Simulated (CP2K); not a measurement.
**C3H7NO (SMILES CC1(N)CO1): GFN1-xTB**

Aim: the vertical electron affinity of C3H7NO at GFN1-xTB, from 2 runs. 

Program for the calculation: CP2K 2026.2.

1 further run of the same task is left out (set aside as unsound or not needed).

## 1. The system as given

The species is C3H7NO (12 atoms), meant as a singlet with charge 0. SMILES: `CC1(N)CO1`. The coordinates come from a GFN2-xTB relaxation. This is one conformer, not always the lowest.

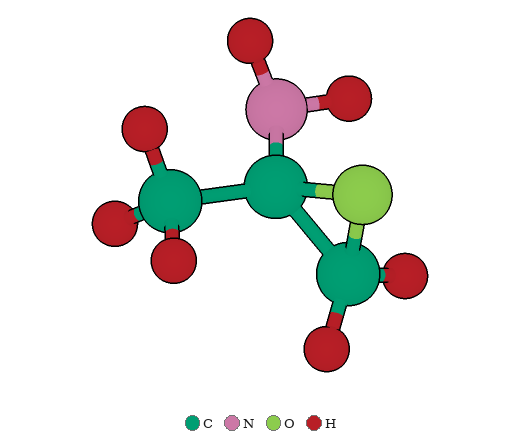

Viewed from a chosen angle; carbon teal, nitrogen pink, oxygen green, hydrogen red.

## 2. Energy and gradient at GFN1-xTB

molecule.xyz

```xyz
12

C     -0.951830     0.967930    -0.294770
C      0.134570    -0.057960    -0.072500
N      0.067890    -1.143710    -0.986000
C      0.675800    -0.285930     1.269150
O      1.405590     0.433910     0.302230
H     -0.873950     1.380750    -1.298500
H     -1.922020     0.491990    -0.183030
H     -0.855170     1.777540     0.422850
H      0.090950    -0.814650    -1.944280
H      0.835460    -1.791240    -0.848360
H      0.310460     0.298300     2.105300
H      1.082250    -1.256930     1.527910
```

molecule.inp

```
&GLOBAL
  PROJECT molecule
  RUN_TYPE ENERGY_FORCE
  PRINT_LEVEL MEDIUM
&END GLOBAL

&FORCE_EVAL
  METHOD QUICKSTEP
  &DFT
    &QS
      METHOD XTB
      EPS_DEFAULT 1.0E-10
      &XTB
        GFN_TYPE TBLITE
        &TBLITE
          METHOD GFN1
        &END TBLITE
        CHECK_ATOMIC_CHARGES F
      &END XTB
    &END QS
    ! cluster boundary conditions
    &POISSON
      PERIODIC NONE
      POISSON_SOLVER ANALYTIC
    &END POISSON
    ! self-consistent field
    &SCF
      SCF_GUESS ATOMIC
      EPS_SCF 1.0E-06
      MAX_SCF 150
      ADDED_MOS 8
      &DIAGONALIZATION
        ALGORITHM STANDARD
      &END DIAGONALIZATION
      &MIXING
        METHOD DIRECT_P_MIXING
        ALPHA 0.4
      &END MIXING
      &SMEAR ON
        METHOD FERMI_DIRAC
        ELECTRONIC_TEMPERATURE [K] 300
      &END SMEAR
    &END SCF
    ! extra output
    &PRINT
      &MOMENTS
        PERIODIC F
        REFERENCE COM
        MAX_MOMENT 1
      &END MOMENTS
      &MO ON
        ENERGIES T
        OCCUPATION_NUMBERS T
        NDIGITS 6
        &EACH
          QS_SCF 0
        &END EACH
        ADD_LAST NUMERIC
      &END MO
      &HIRSHFELD OFF
      &END HIRSHFELD
    &END PRINT
  &END DFT
  &SUBSYS
    &CELL
      ABC 11.3 11.6 12
      PERIODIC NONE
    &END CELL
    &TOPOLOGY
      COORD_FILE_NAME molecule.xyz
      COORD_FILE_FORMAT XYZ
      &CENTER_COORDINATES
      &END CENTER_COORDINATES
    &END TOPOLOGY
  &END SUBSYS
  &PRINT
    &FORCES ON
    &END FORCES
  &END PRINT
&END FORCE_EVAL
```

Launch:

```console
$ OMP_NUM_THREADS=1 cp2k.psmp molecule.inp > molecule.out
```

Standard output:

```text
CP2K| version string:                                       CP2K version 2026.2
 CP2K| Input file name                                              molecule.inp

 GLOBAL| Basis set file name                                           BASIS_SET
 GLOBAL| Potential file name                                           POTENTIAL
 GLOBAL| Coordinate file name                                       molecule.xyz
 GLOBAL| Method name                                                        CP2K
 GLOBAL| Project name                                                   molecule
 GLOBAL| Run type                                                   ENERGY_FORCE
 GLOBAL| FFT library                                                       FFTW3
 GLOBAL| Diagonalization library                                       ScaLAPACK
 GLOBAL| Global print level                                               MEDIUM
 GLOBAL| Total number of message passing processes                             1
 GLOBAL| Number of threads for this process                                    1
 GLOBAL| CPU model name                          AMD EPYC 7R43 64-Core Processor

 CELL| Volume [angstrom^3]:                                          1572.960000
 CELL| Vector a [angstrom]:      11.300     0.000     0.000   |a| =    11.300000
 CELL| Vector b [angstrom]:       0.000    11.600     0.000   |b| =    11.600000
 CELL| Vector c [angstrom]:       0.000     0.000    12.000   |c| =    12.000000
 CELL| Angle (b,c), alpha [degree]:                                    90.000000
 CELL| Angle (a,c), beta  [degree]:                                    90.000000
 CELL| Angle (a,b), gamma [degree]:                                    90.000000
 CELL| Numerically orthorhombic:                                             YES
 CELL| Periodicity                                                          NONE

 GENERATE|  Preliminary Number of Bonds generated:                             0
 GENERATE|  Achieved consistency in connectivity generation.

                  #####   #####        #     #   #     #       #
                 #     # #     #      #    ##### #     #   # #####  ####
                 #     # #           #       #   ###   #       #   #    #
                 #     #  #####     #        #   #  #  #   #   #   ######
                 #   # #       #   #         #   #   # #   #   #   #
                 #    #  #     #  #          #   #  #  # # #   #    #   #
                  #### #  #####  #           #   ###   ##  #   #     ###

                                   GFN1-xTB
                                 Version 0.0

 xTB| Parameter file                                             xTB1_parameters
 xTB| Basis expansion STO-NG                                                   6
 xTB| Basis expansion STO-NG for Hydrogen                                      4
 xTB| Repulsive pair potential accuracy                               0.1000E-09
 xTB| Repulsive enhancement factor                                      0.000000
 xTB| Halogen interaction potential                                            T
 xTB| Halogen interaction potential cutoff radius                         20.000
 xTB| Nonbonded interactions                                                   F
 xTB| vdW potential type:                                              DFTD3(BJ)
 xTB| D3 Dispersion: Parameter                                         dftd3.dat
 xTB| Huckel constants ks kp kd                        1.850     2.250     2.000
 xTB| Huckel constants ksp k2sh                                  2.080     2.850
 xTB| Mataga-Nishimoto exponent                                            2.000
 xTB| Repulsion potential exponent                                         1.500
 xTB| Coordination number scaling kcn(s) kcn(p) kc     0.006    -0.003    -0.005
 xTB| Electronegativity scaling                                           -0.007
 xTB| Halogen potential scaling kxr kx2                          1.300     0.440
 xTB| SCC mixer:                                                       AUTO
 xTB| tblite accuracy:                                                 1.000E+00
 xTB| tblite SCC mixer damping:                                            0.400
 xTB| tblite SCC mixer iterations:                                           250
 xTB| tblite SCC mixer memory:                                               250
 xTB| tblite SCC mixer solver:                                         GVD
 xTB| tblite SCC mixer omega0:                                         1.000E-02
 xTB| tblite SCC mixer min weight:                                     1.000E+00
 xTB| tblite SCC mixer max weight:                                     1.000E+05
 xTB| tblite SCC mixer weight factor:                                  1.000E-02

 ATOMIC KIND INFORMATION

  1. Atomic kind: C                                     Number of atoms:       3

     Orbital Basis Set                                                 C _STO-6G

       Number of orbital shell sets:                                           2
       Number of orbital shells:                                               2
       Number of primitive Cartesian functions:                               12
       Number of Cartesian basis functions:                                    4
       Number of spherical basis functions:                                    4
       Norm type:                                                              3

     AE Potential information for                                         Carbon
       Gaussian exponent of the core charge distribution:               3.373250
       Electronic configuration (s p d ...):                       2   2   0   0

[... 96 lines left out ...]
 PW_GRID|   Bounds   1             -4       4                Points:           9
 PW_GRID|   Bounds   2             -4       4                Points:           9
 PW_GRID|   Bounds   3             -6       5                Points:          12
 PW_GRID| Volume element (a.u.^3)   10.92         Volume (a.u.^3)     10614.8604
 PW_GRID| Grid span                                                    FULLSPACE

 POISSON| Solver                                                        ANALYTIC
 POISSON| Periodicity                                                       NONE

 Extrapolation method: initial_guess

 Number of electrons:                                                         30
 Number of occupied orbitals:                                                 15
 Number of molecular orbitals:                                                34

 Number of orbital functions:                                                 34
 Number of independent orbital functions:                                     34

 SCF WAVEFUNCTION OPTIMIZATION

  Step     Update method      Time    Convergence         Total energy    Change
  ------------------------------------------------------------------------------
     1 TBLite/Diag 0.40E+00    0.0     0.78525933       -17.5227474000 -1.75E+01
     2 TBLite/Diag 0.40E+00    0.0     0.57357559       -17.9761300490 -4.53E-01
     3 TBLite/Diag 0.40E+00    0.0     0.08643973       -18.0057571636 -2.96E-02
     4 TBLite/Diag 0.40E+00    0.0     0.01007743       -18.0060845052 -3.27E-04
     5 TBLite/Diag 0.40E+00    0.0     0.00246127       -18.0060940959 -9.59E-06
     6 TBLite/Diag 0.40E+00    0.0     0.00087922       -18.0060940432  5.26E-08
     7 TBLite/Diag 0.40E+00    0.0     0.00073127       -18.0060943772 -3.34E-07
     8 TBLite/Diag 0.40E+00    0.0     0.00031259       -18.0060946232 -2.46E-07
     9 TBLite/Diag 0.40E+00    0.0     0.00002991       -18.0060946262 -3.03E-09
    10 TBLite/Diag 0.40E+00    0.0     0.00000706       -18.0060946263 -8.08E-11
    11 TBLite/Diag 0.40E+00    0.0     0.00000191       -18.0060946263 -1.30E-11
    12 TBLite/Diag 0.40E+00    0.0     0.00000018       -18.0060946263 -8.17E-14

  *** SCF run converged in    12 steps ***

  Core Hamiltonian energy:                                    -18.24895361742821
  Repulsive potential energy:                                   0.18438816667989
  Electrostatic energy:                                         0.06191063112547
  Self-consistent dispersion energy:                            0.00000000000000
  Non-self consistent dispersion energy:                       -0.00343980666880
  Correction for halogen bonding:                               0.00000000000000
  Electronic entropic energy:                                  -0.00000000000000
  Fermi energy:                                                -0.16681372213104

  Total energy:                                               -18.00609462629165
  Total energy (extrapolated to T->0):                        -18.00609462629165

 MULLIKEN POPULATION ANALYSIS

  # Atom   Element   Kind        Atomic population                    Net charge
       1     C          1                 4.109349                     -0.109349
       2     C          1                 3.660585                      0.339415
       4     C          1                 3.852328                      0.147672
[... 8 lines of this table left out ...]
      12     H          4                 0.972920                      0.027080
 # Total charge                          30.000000                      0.000000

 TB_DIPOLE| Dipole type                                             non-periodic
 TB_DIPOLE| Ref. Point [Bohr]      11.69226383      10.93468706      11.22854378
 TB_DIPOLE| Moment [a.u.]          -0.71442524      -0.40770149       0.00033846
 TB_DIPOLE| Moment [Debye]         -1.81588767      -1.03627372       0.00086028
 TB_DIPOLE| Derivative [a.u.]       0.00000000       0.00000000       0.00000000

 MO| EIGENVALUES AND OCCUPATION NUMBERS
 MO|
 MO|  Index      Eigenvalue [a.u.]        Eigenvalue [eV]             Occupation
 MO|      1              -0.786795             -21.409780               2.000000
 MO|      2              -0.766946             -20.869654               2.000000
 MO|      3              -0.664215             -18.074203               2.000000
[... 30 lines of this table left out ...]
 MO|     34               0.539783              14.688245               0.000000
 MO| Sum:                                                              30.000000
 MO| E(Fermi):           -0.166814 a.u.         -4.539232 eV
 MO| Band gap:            0.285516 a.u.          7.769294 eV

 ENERGY| Total FORCE_EVAL ( QS ) energy [hartree]            -18.006094626291649

 FORCES| Atomic forces [hartree/bohr]
 FORCES|   Atom     x               y               z               |f|
 FORCES|      1  2.32849057E-03  3.70558084E-04 -1.23564813E-03   2.66195565E-03
 FORCES|      2  2.23595720E-03  2.18896618E-03  7.10825893E-03   7.76649358E-03
 FORCES|      3  4.01689796E-04 -4.51255486E-03 -3.33431595E-03   5.62513723E-03
[... 9 lines of this table left out ...]
 FORCES| Sum     2.10335221E-17 -1.26634814E-16 -2.48932819E-16
 FORCES| Total atomic force                                       2.80082726E-16

 MEMORY| Estimated peak process memory [MiB]                                 192

 -------------------------------------------------------------------------------
 ----                             MULTIGRID INFO                            ----
 -------------------------------------------------------------------------------
 total grid count     :          2256              cutoff [a.u.]            1.00

 -------------------------------------------------------------------------------
 -                                                                             -
 -                                T I M I N G                                  -
 -                                                                             -
 -------------------------------------------------------------------------------
 SUBROUTINE                       CALLS  ASD         SELF TIME        TOTAL TIME
                                MAXIMUM       AVERAGE  MAXIMUM  AVERAGE  MAXIMUM
 CP2K                                 1  1.0    0.005    0.005    0.051    0.051
 qs_forces                            1  2.0    0.000    0.000    0.036    0.036
 qs_energies                          1  3.0    0.000    0.000    0.030    0.030
 scf_env_do_scf                       1  4.0    0.000    0.000    0.025    0.025
 scf_env_do_scf_inner_loop           12  5.0    0.001    0.001    0.025    0.025
 qs_scf_new_mos                      12  6.0    0.000    0.000    0.021    0.021
 cp_dbcsr_plus_fm_fm_t               14  7.9    0.000    0.000    0.012    0.012
 calculate_dm_sparse                 13  7.0    0.000    0.000    0.011    0.011
 dbcsr_multiply_generic              14  8.9    0.000    0.000    0.009    0.009
 qs_init_subsys                       1  2.0    0.003    0.003    0.007    0.007
 copy_dbcsr_to_fm                    25  7.4    0.000    0.000    0.005    0.005
 make_m2s                            28  9.9    0.000    0.000    0.005    0.005
 dbcsr_complete_redistribute         53  9.2    0.003    0.003    0.005    0.005
 eigensolver                         13  7.0    0.001    0.001    0.005    0.005
 build_tblite_matrices                2  4.0    0.003    0.003    0.004    0.004
 -------------------------------------------------------------------------------

 -------------------------------------------------------------------------------
```

Run time: 1.1 s. Hardware: 1 thread of AMD EPYC 7R43 (Zen 3), shared host; peak memory 0.19 GiB.

(Continued in part 2 of 2.)
